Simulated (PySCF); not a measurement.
# C$_{5}$H$_{5}$NO (SMILES Oc1ccncc1): what the fields show

```xyz
12

O    -0.9352   -1.5105    1.4538
C    -0.3645   -0.6110    0.5822
C    -0.4336   -0.8128   -0.7920
C     0.2137    0.0917   -1.6180
N     0.8898    1.1355   -1.1719
C     0.9549    1.3198    0.1348
C     0.3488    0.4837    1.0583
H    -1.8403   -1.2607    1.6617
H    -0.9721   -1.6575   -1.1921
H     0.1888   -0.0243   -2.6935
H     1.5214    2.1834    0.4574
H     0.4282    0.6626    2.1191
```

Geometry: GFN2-xTB.

These are results of PBE0/pcSseg-1, SCF density, in a acetonitrile solvent model, non-relativistic (PySCF 2.14.0), not measurements.

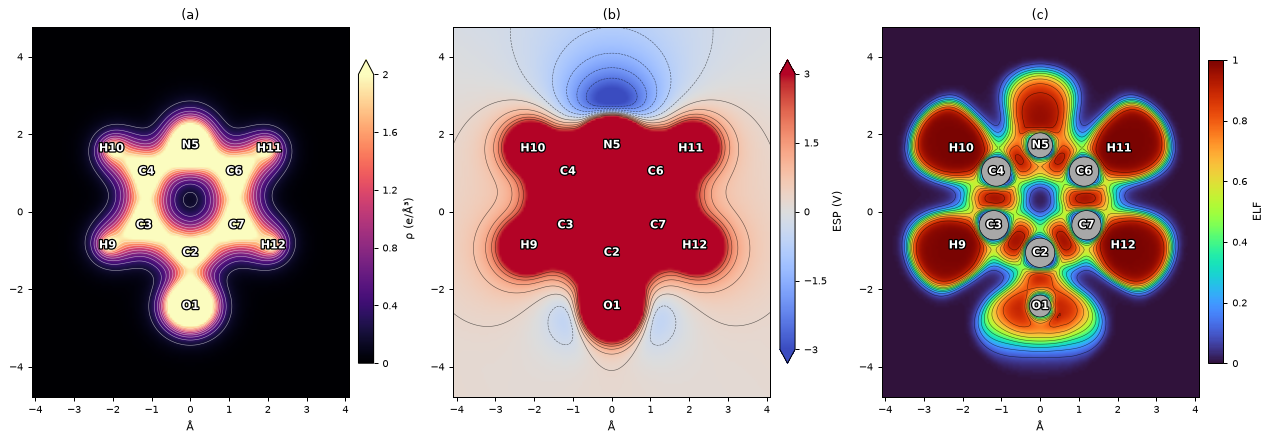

Figure 1. (a) total electron density; (b) molecular electrostatic potential; (c) ELF on the plane of atoms N5, C6 and C7. Grey discs cover the atomic cores in the ELF map.

Q: Describe what can be read from this map.

A: The section cuts through O, C, N and H sites. C–N (1.32 Å): ρ is about 2.5 e/Å³ halfway; the ELF peaks at about 0.95 between the atoms: a covalent bond. C–O (1.38 Å): the density is about 2.2 e/Å³ at the midpoint, with its minimum of 1.9 e/Å³ about 0.5 Å from C; the ELF peaks at about 0.90 between the atoms (a polar covalent bond). C–C (1.39 Å): the density is about 2.1 e/Å³ at the midpoint; the ELF peaks at about 0.95 between the atoms, as expected for a covalent bond. C–H (1.08 Å): the density is about 2 e/Å³ at the midpoint; the ELF climbs to about 1 towards the hydrogen, as it does in any bond to H; an ordinary covalent bond to hydrogen. The ELF also peaks beside O1 and N5, away from the bonds: lone-pair regions. In this plane, outside the dense part of the molecule, the potential is most negative (−3.3 V) near N5.

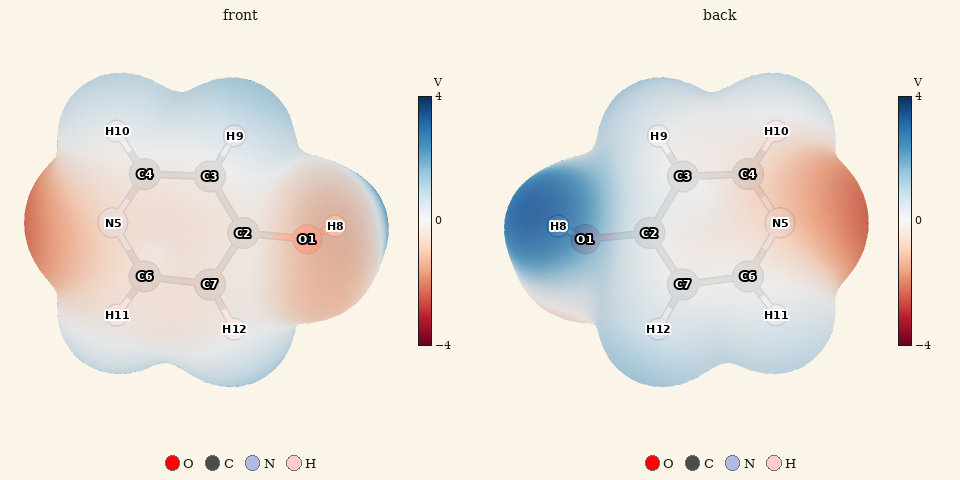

Figure 2. The electrostatic potential painted on the density surface at 0.002 e/bohr³, seen from the front and from behind; the colour scale runs from red (negative) to blue (positive).

Q: Which sites attract a positive test charge, and which a negative one?

A: A positive charge is drawn to the negative regions and a negative charge to the positive ones. The most negative region (about −2.2 V) lies over N5, the most positive (about +3.2 V) over H8. N5 is a likely acceptor of a hydrogen bond.

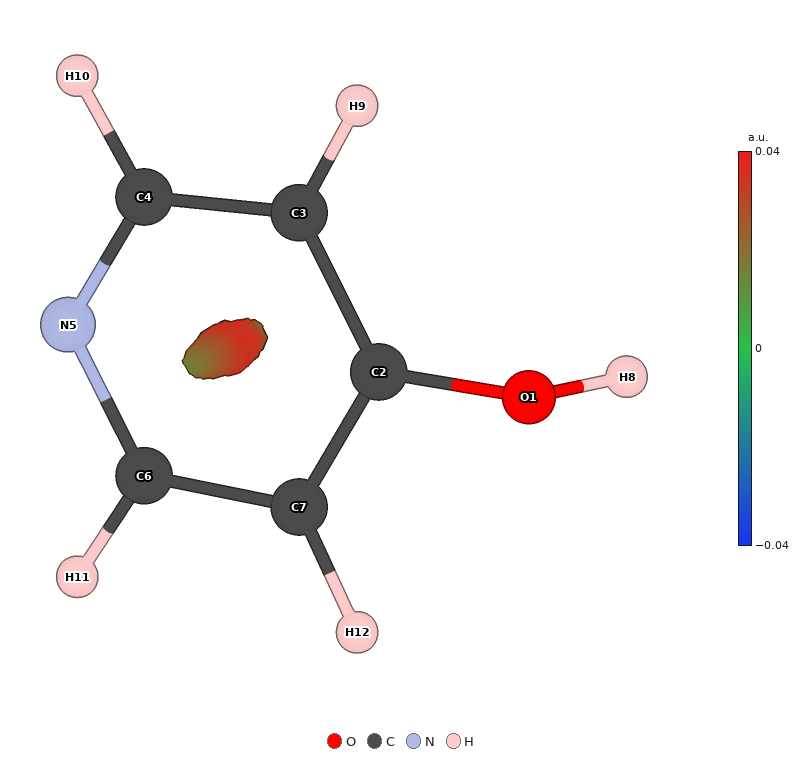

Figure 3. Non-covalent interaction (NCI) plot: the surface where the reduced density gradient is 0.6, for densities under 0.05 a.u., coloured by sign(λ₂)ρ; seen at a tilt.

Q: Identify the weak interactions.

A: Inside the ring or cage of C2, C3, C4, N5, C6 and C7: steric crowding (red).

The PBE0/pcSseg-1 NMR shielding run behind this (12 atoms in its input) took 29 s of wall time on one thread of Intel Xeon Platinum 8488C, with a peak memory of 0.72 GiB. The host was shared, so the time is rough.
